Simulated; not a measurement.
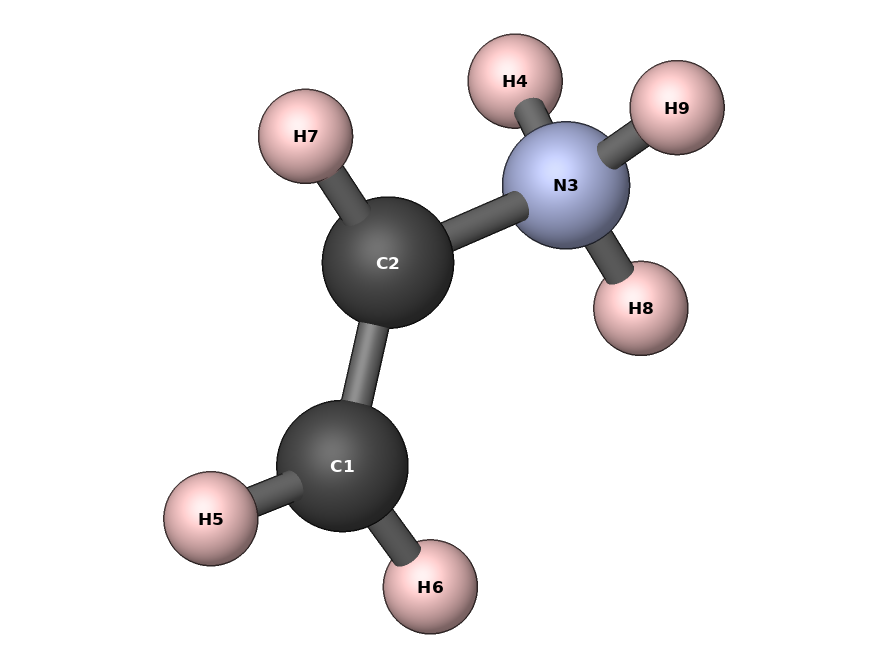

The questions are on Mulliken charges. Charge +1, singlet. The geometry was computed by an optimisation with PBE0-D4/def2-TZVP. No frequency run is at hand to confirm it as a minimum. Method: RKS PBE0-D4/def2-TZVP.

List the Mulliken charges.

```csv
atom,value (e)
C1,−0.24
C2,−0.09
N3,−0.28
H4,0.34
H5,0.20
H6,0.19
H7,0.21
H8,0.33
H9,0.34
```

Mulliken values depend strongly on the basis set and can even reverse the polarity of a bond.

The PBE0-D4/def2-TZVP run behind this (9 atoms in its input) needed 13 s (wall time) on 2 threads of Arm Neoverse V1. The host was shared, and the program was a development build.
